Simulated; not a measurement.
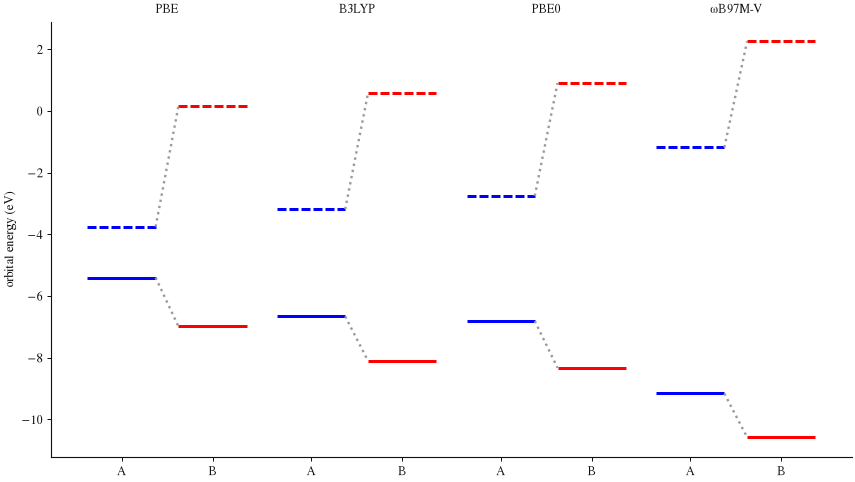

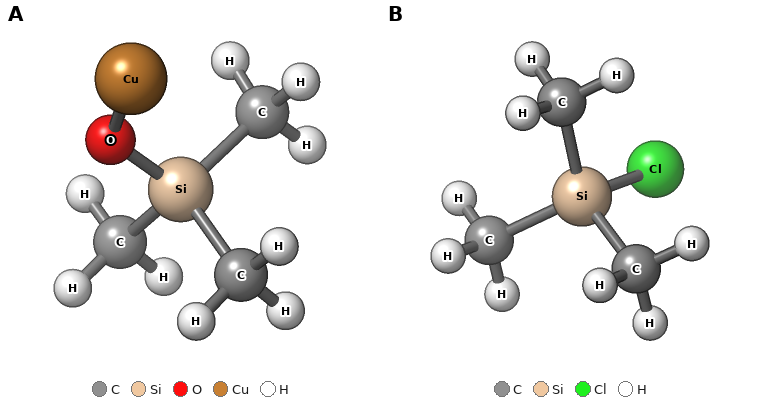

One change: A, C₃H₉CuOSi (SMILES C[Si](C)(C)[O][Cu]), becomes B, C₃H₉ClSi (SMILES C[Si](C)(C)Cl). CuO (bound through O) on Si is replaced by Cl. HOMO (solid) and LUMO (dashed) computed in def2-TZVPP at PBE0-D4/def2-TZVP geometries, both minima by their frequencies, gas phase. Empty levels above zero depend strongly on the basis.

Question: What does the change do to HOMO and LUMO?

Answer: PBE: the HOMO falls by 1.58 eV, the LUMO rises by 3.90 eV, and the separation goes from 1.65 to 7.13 eV. B3LYP: the HOMO falls by 1.44 eV, the LUMO rises by 3.75 eV, and the separation goes from 3.48 to 8.67 eV. PBE0: the HOMO falls by 1.52 eV, the LUMO rises by 3.66 eV, and the separation goes from 4.06 to 9.23 eV. ωB97M-V: the HOMO falls by 1.42 eV, the LUMO rises by 3.44 eV, and the separation goes from 7.98 to 12.84 eV.

Question: Do the functionals agree on the effect?

Answer: They agree on the direction for both levels; the HOMO shift lies between −1.58 and −1.42 eV and the LUMO shift between 3.44 and 3.90 eV, while the separations themselves differ by up to 6.3 eV between functionals.
